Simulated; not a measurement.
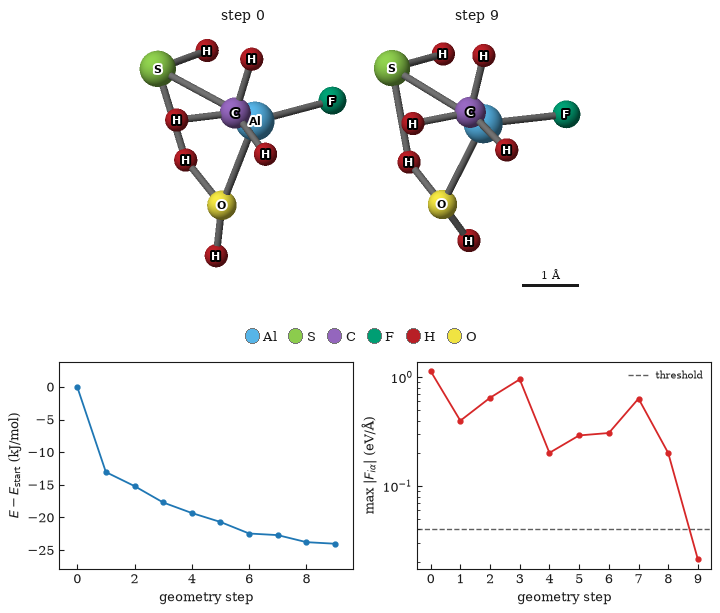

First and last geometry of a constrained relaxation of CH6AlFOS, with the history of the run. The picture is a ball-and-stick view, seen from a free direction.

The reaction that was planned forms Al1–O6, S2–H5 and breaks Al1–S2, H5–O6 (atoms numbered from 1 in input order).

These are results of RKS PBE0-D4/def2-SVP, not measurements.

The input:
```yaml
crystal:
  periodic: [false, false, false]
  atoms:
    - {symbol: Al, position_ang: [-0.217700, -0.038600, 0.473700]}
    - {symbol: S, position_ang: [1.142700, 1.907300, 0.050600]}
    - {symbol: C, position_ang: [-1.479200, -0.428300, -0.992900]}
    - {symbol: F, position_ang: [-0.532400, 0.017700, 2.105500]}
    - {symbol: H, position_ang: [1.650100, 0.263900, 0.215800]}
    - {symbol: O, position_ang: [1.392600, -0.852400, 0.339500]}
    - {symbol: H, position_ang: [1.184200, 2.162400, 1.355000]}
    - {symbol: H, position_ang: [-1.052900, -0.212300, -1.974800]}
    - {symbol: H, position_ang: [-1.788800, -1.475700, -1.005000]}
    - {symbol: H, position_ang: [-2.394100, 0.160100, -0.907800]}
    - {symbol: H, position_ang: [2.095500, -1.504100, 0.340400]}
basis:
  gaussian: {orbitals: def2-SVP}
hamiltonian: {xc: pbe0, dispersion: d4}
relax: {f_tol: 0.04, max_steps: 150, escape_saddle: false, constraints: [{distance: [0, 5]}, {distance: [1, 4]}, {distance: [0, 1]}, {distance: [4, 5]}]}
```

Command:
```bash
dft run in.yaml --threads 8 --pin off --events-out ev --progress --plain --max-ram 19148MiB
```

Q: Did the run converge, and what did it change?

A: It converged. The atom that moves furthest after the best rigid fit is H11 (0.47 Å). Largest moves by element: H 0.47 Å, F 0.29 Å, O 0.25 Å, Al 0.13 Å, S 0.04 Å, C 0.04 Å. Near-neighbour distances that change, for instance: Al1–C3 1.973 → 1.932 Å, S2–H7 1.330 → 1.352 Å, Al1–F4 1.663 → 1.680 Å, C3–H10 1.091 → 1.102 Å. Among the angles between lasting bonds that change: Al1–O6–H11 163.4° → 125.3°, S2–H5–O6 150.0° → 139.9°, Al1–O6–H5 76.8° → 84.5°. Over 9 geometry steps the energy falls by 24.0 kJ/mol. The largest force component left free by the constraints goes from 1.1 to 0.021 eV/Å.

```json
{"step": "0", "E − E(0), kJ/mol": "0.00", "largest force component, eV/Å": "1.1393"}
{"step": "1", "E − E(0), kJ/mol": "-13.05", "largest force component, eV/Å": "0.3992"}
{"step": "2", "E − E(0), kJ/mol": "-15.19", "largest force component, eV/Å": "0.6486"}
{"step": "3", "E − E(0), kJ/mol": "-17.70", "largest force component, eV/Å": "0.9576"}
{"step": "4", "E − E(0), kJ/mol": "-19.31", "largest force component, eV/Å": "0.2022"}
{"step": "5", "E − E(0), kJ/mol": "-20.69", "largest force component, eV/Å": "0.2923"}
{"step": "6", "E − E(0), kJ/mol": "-22.45", "largest force component, eV/Å": "0.3076"}
{"step": "7", "E − E(0), kJ/mol": "-22.70", "largest force component, eV/Å": "0.6374"}
{"step": "8", "E − E(0), kJ/mol": "-23.78", "largest force component, eV/Å": "0.2016"}
{"step": "9", "E − E(0), kJ/mol": "-24.02", "largest force component, eV/Å": "0.0212"}
```

Time and hardware: the PBE0-D4/def2-SVP run behind this (11 atoms in its input) took 7.5 s (wall time) on 8 threads of Intel Xeon 6975P-C. The host was shared, so the time is rough. The program was a development build.
